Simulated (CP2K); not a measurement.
**PBE/TZV2P-MOLOPT-PBE-GTH (core potential) run of AlSiNH8 (SMILES [AlH3-][NH2+][SiH3])**

What is the energy change on altering one bond length of AlSiNH8 at PBE/TZV2P-MOLOPT-PBE-GTH (core potential)? 

Program for the calculation: CP2K 2026.2.

### 1 Starting point

The species is AlSiNH8 (11 atoms), meant as a singlet with charge 0. SMILES: `[AlH3-][NH2+][SiH3]`. The shape is that of a PBE0-D4/def2-TZVP optimisation.

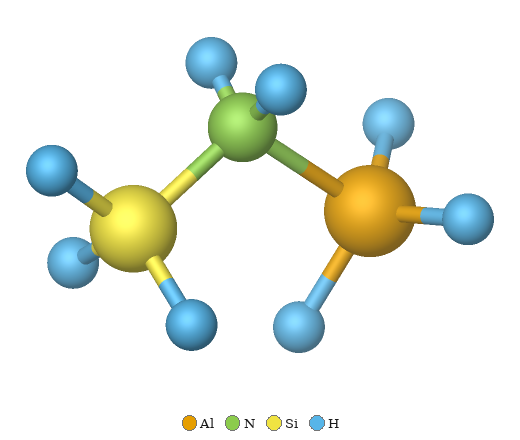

Viewed from a chosen angle; aluminium amber, nitrogen green, silicon yellow, hydrogen blue.

### 2 A single-point energy at PBE/TZV2P-MOLOPT-PBE-GTH (core potential)

The input, molecule.xyz:

```xyz
11

Al    -0.900100     1.211100    -0.740800
N     -0.028300     0.143500     0.802700
Si     0.876200    -1.248700     0.128600
H     -0.721100     0.091900    -1.882400
H      0.093800     2.465300    -0.806700
H     -2.377200     1.435300    -0.165100
H      0.566700     0.786500     1.316700
H     -0.768500    -0.144800     1.435900
H      1.651500    -1.882900     1.228300
H      1.794800    -0.716800    -0.896700
H     -0.122500    -2.197400    -0.400100
```

The input, run.inp:

```
&FORCE_EVAL
   METHOD Quickstep
   &DFT
      BASIS_SET_FILE_NAME BASIS_MOLOPT_UZH
      POTENTIAL_FILE_NAME POTENTIAL_UZH
      &QS
         METHOD GPW
         EPS_DEFAULT 1.0E-10
      &END
      &MGRID
         CUTOFF 400
         REL_CUTOFF 50
         NGRIDS 4
      &END
      &POISSON
         PERIODIC NONE
         POISSON_SOLVER MULTIPOLE
      &END
      &SCF
         SCF_GUESS ATOMIC
         EPS_SCF 1.0E-06
         MAX_SCF 40
         &OT
            MINIMIZER DIIS
            PRECONDITIONER FULL_SINGLE_INVERSE
         &END
         &OUTER_SCF
            EPS_SCF 1.0E-06
            MAX_SCF 8
         &END
      &END
      &XC
         &XC_FUNCTIONAL PBE
         &END
      &END
      &PRINT
         &MOMENTS
            PERIODIC F
            REFERENCE COM
            MAX_MOMENT 1
         &END
         &MO_CUBES
            NLUMO 5
            NHOMO -1
            WRITE_CUBE F
         &END
         &HIRSHFELD OFF
         &END
      &END
   &END
   &SUBSYS
      &CELL
         ABC 11.2 11.7 10.3
         PERIODIC NONE
      &END
      &TOPOLOGY
         COORD_FILE_NAME molecule.xyz
         COORD_FILE_FORMAT XYZ
         &CENTER_COORDINATES
         &END
      &END
      &KIND Al
         BASIS_SET TZV2P-MOLOPT-PBE-GTH-q3
         POTENTIAL GTH-PBE-q3
      &END
      &KIND N
         BASIS_SET TZV2P-MOLOPT-PBE-GTH-q5
         POTENTIAL GTH-PBE-q5
      &END
      &KIND Si
         BASIS_SET TZV2P-MOLOPT-PBE-GTH-q4
         POTENTIAL GTH-PBE-q4
      &END
      &KIND H
         BASIS_SET TZV2P-MOLOPT-PBE-GTH-q1
         POTENTIAL GTH-PBE-q1
      &END
   &END
&END
&GLOBAL
   PROJECT run
   RUN_TYPE ENERGY
   PRINT_LEVEL MEDIUM
&END
```

Run with:

```console
$ OMP_NUM_THREADS=1 cp2k.psmp -i run.inp -o run.out
```

What it wrote:

```text
CP2K| version string:                                       CP2K version 2026.2
[...]
 GLOBAL| Method name                                                        CP2K
[...]
 GLOBAL| Run type                                                         ENERGY
[...]
 DFT| Spin restricted Kohn-Sham (RKS) calculation                            RKS
 DFT| Multiplicity                                                             1
[...]
 DFT| Charge                                                                   0
[...]
 FUNCTIONAL| PBE:
 QS| Method:                                                                 GPW
[...]
 QS| Density cutoff [a.u.]:                                                200.0
[...]
 QS| Relative density cutoff [a.u.]:                                        25.0
[...]
                             - Atoms:                                         11
[...]
                             - Spherical basis functions:                    199
[...]
 Number of electrons:                                                         20
[...]
     1 OT DIIS     0.80E-01    1.8     0.10052791       -18.4906014801 -1.85E+01
[...]
    38 OT DIIS     0.80E-01    2.0     0.00000089       -20.6566795018 -5.70E-10
  *** SCF run converged in    38 steps ***
[...]
  Overlap energy of the core charge distribution:               0.00000020840005
  Self energy of the core charge distribution:                -51.99810751245187
  Core Hamiltonian energy:                                     14.68247997923960
  Hartree energy:                                              24.00561258374560
  Exchange-correlation energy:                                 -7.34666476073112
  Total energy:                                               -20.65667950179775
[...]
                     Mulliken Population Analysis
 #  Atom  Element  Kind  Atomic population                           Net charge
       1     Al       1          2.703892                              0.296108
       2     N        2          5.305911                             -0.305911
       3     Si       3          3.479877                              0.520123
       4     H        4          1.174727                             -0.174727
       5     H        4          1.153710                             -0.153710
       6     H        4          1.151333                             -0.151333
       7     H        4          0.900191                              0.099809
       8     H        4          0.900106                              0.099894
       9     H        4          1.097724                             -0.097724
      10     H        4          1.065399                             -0.065399
      11     H        4          1.067130                             -0.067130
 # Total charge                             20.000000                 -0.000000
[...]
  Dipole moment [Debye]
    X=  0.1949534E+01 Y= -0.2454306E+01 Z=  0.3476014E+01  Total=      4.6804888
[...]
 HOMO - LUMO gap [eV] :    4.679601
 ENERGY| Total FORCE_EVAL ( QS ) energy [hartree]            -20.656679501797754
[...]
```

Run time: 77 s. Hardware: 1 thread of Arm Neoverse V1, shared host; peak memory 0.96 GiB.

### 3 The distorted shape at the same level

The input, run.inp:

```
&FORCE_EVAL
  METHOD Quickstep
  &DFT
    BASIS_SET_FILE_NAME BASIS_MOLOPT_UZH
    POTENTIAL_FILE_NAME POTENTIAL_UZH
    &QS
      METHOD GPW
      EPS_DEFAULT 1.0E-10
    &END QS
    &MGRID
      CUTOFF 400
      REL_CUTOFF 50
      NGRIDS 4
    &END MGRID
    ! cluster boundary conditions
    &POISSON
      PERIODIC NONE
      POISSON_SOLVER MULTIPOLE
    &END POISSON
    ! SCF settings
    &SCF
      SCF_GUESS ATOMIC
      EPS_SCF 1.0E-06
      MAX_SCF 50
      &OT
        MINIMIZER DIIS
        PRECONDITIONER FULL_SINGLE_INVERSE
      &END OT
      &OUTER_SCF
        EPS_SCF 1.0E-06
        MAX_SCF 10
      &END OUTER_SCF
    &END SCF
    ! exchange and correlation
    &XC
      &XC_FUNCTIONAL PBE
      &END XC_FUNCTIONAL
    &END XC
    ! extra output
    &PRINT
      &MOMENTS
        PERIODIC F
        REFERENCE COM
        MAX_MOMENT 1
      &END MOMENTS
      &MO_CUBES
        NLUMO 3
        NHOMO -1
        WRITE_CUBE F
      &END MO_CUBES
      &HIRSHFELD OFF
      &END HIRSHFELD
    &END PRINT
  &END DFT
  ! structure
  &SUBSYS
    ! vacuum box
    &CELL
      ABC 12.4 11.7 10.3
      PERIODIC NONE
    &END CELL
    &COORD
      Al     0.281599     1.031737    -1.201367
      N      1.153399    -0.035863     0.342133
      Si     2.057899    -1.428063    -0.331967
      H      0.460599    -0.087463    -2.342967
      H      1.275499     2.285937    -1.267267
      H     -2.377200     1.435300    -0.165100
      H      1.748399     0.607137     0.856133
      H      0.413199    -0.324163     0.975333
      H      2.833199    -2.062263     0.767733
      H      2.976499    -0.896163    -1.357267
      H      1.059199    -2.376763    -0.860667
    &END COORD
    &TOPOLOGY
      &CENTER_COORDINATES
      &END CENTER_COORDINATES
    &END TOPOLOGY
    &KIND Al
      BASIS_SET TZV2P-MOLOPT-PBE-GTH-q3
      POTENTIAL GTH-PBE-q3
    &END KIND
    &KIND N
      BASIS_SET TZV2P-MOLOPT-PBE-GTH-q5
      POTENTIAL GTH-PBE-q5
    &END KIND
    &KIND Si
      BASIS_SET TZV2P-MOLOPT-PBE-GTH-q4
      POTENTIAL GTH-PBE-q4
    &END KIND
    &KIND H
      BASIS_SET TZV2P-MOLOPT-PBE-GTH-q1
      POTENTIAL GTH-PBE-q1
    &END KIND
  &END SUBSYS
&END FORCE_EVAL
&GLOBAL
  PROJECT run
  RUN_TYPE ENERGY
  PRINT_LEVEL MEDIUM
&END GLOBAL
```

Run with:

```console
$ OMP_NUM_THREADS=1 cp2k.psmp -i run.inp > run.out 2>&1
```

What it wrote:

```text
CP2K| version string:                                       CP2K version 2026.2
[...]
 GLOBAL| Method name                                                        CP2K
[...]
 GLOBAL| Run type                                                         ENERGY
[...]
 DFT| Spin restricted Kohn-Sham (RKS) calculation                            RKS
 DFT| Multiplicity                                                             1
[...]
 DFT| Charge                                                                   0
[...]
 FUNCTIONAL| PBE:
 QS| Method:                                                                 GPW
[...]
 QS| Density cutoff [a.u.]:                                                200.0
[...]
 QS| Relative density cutoff [a.u.]:                                        25.0
[...]
                             - Atoms:                                         11
[...]
                             - Spherical basis functions:                    199
[...]
 Number of electrons:                                                         20
[...]
     1 OT DIIS     0.80E-01    2.0     0.11299317       -18.3461977530 -1.83E+01
[...]
    48 OT DIIS     0.80E-01    2.1     0.00000093       -20.5632124574 -5.04E-10
  *** SCF run converged in    48 steps ***
[...]
  Overlap energy of the core charge distribution:               0.00000020758709
  Self energy of the core charge distribution:                -51.99810751245187
  Core Hamiltonian energy:                                     14.47530476367147
  Hartree energy:                                              24.18813567429090
  Exchange-correlation energy:                                 -7.22854559052672
  Total energy:                                               -20.56321245742912
[...]
                     Mulliken Population Analysis
 #  Atom  Element  Kind  Atomic population                           Net charge
       1     Al       1          2.721266                              0.278734
       2     N        2          5.297046                             -0.297046
       3     Si       3          3.469951                              0.530049
       4     H        4          1.149221                             -0.149221
       5     H        4          1.129778                             -0.129778
       6     H        4          1.229699                             -0.229699
       7     H        4          0.894633                              0.105367
       8     H        4          0.887694                              0.112306
       9     H        4          1.091499                             -0.091499
      10     H        4          1.066847                             -0.066847
      11     H        4          1.062366                             -0.062366
 # Total charge                             20.000000                  0.000000
[...]
  Dipole moment [Debye]
    X=  0.4748716E+01 Y= -0.3101281E+01 Z=  0.2592672E+01  Total=      6.2362006
[...]
 HOMO - LUMO gap [eV] :    2.699270
 ENERGY| Total FORCE_EVAL ( QS ) energy [hartree]            -20.563212457429124
[...]
```

It took 1.7 min on 1 thread of Arm Neoverse V1, shared host; peak memory 1.1 GiB.

### 4 What came out

Level: PBE/TZV2P-MOLOPT-PBE-GTH (core potential).

| quantity | value |
| --- | --- |
| first shape: total energy | -20.65668 Eh |
| first shape: dipole moment | 4.68 D |
| first shape: HOMO energy | -6.26 eV |
| first shape: LUMO energy | -1.58 eV |
| first shape: HOMO–LUMO gap | 4.68 eV |
| distorted shape: total energy | -20.56321 Eh |
| distorted shape: dipole moment | 6.24 D |
| distorted shape: HOMO energy | -4.67 eV |
| distorted shape: LUMO energy | -1.97 eV |
| distorted shape: HOMO–LUMO gap | 2.70 eV |
| energy change with the Al1–H6 bond stretched from 1.601 to 2.882 Å | 2.543 eV |

**Reading.** With the Al1–H6 bond stretched from 1.601 to 2.882 Å the energy rises by 2.54 eV (245 kJ/mol). The first shape isn't relaxed at this level, so the change isn't measured from a minimum.
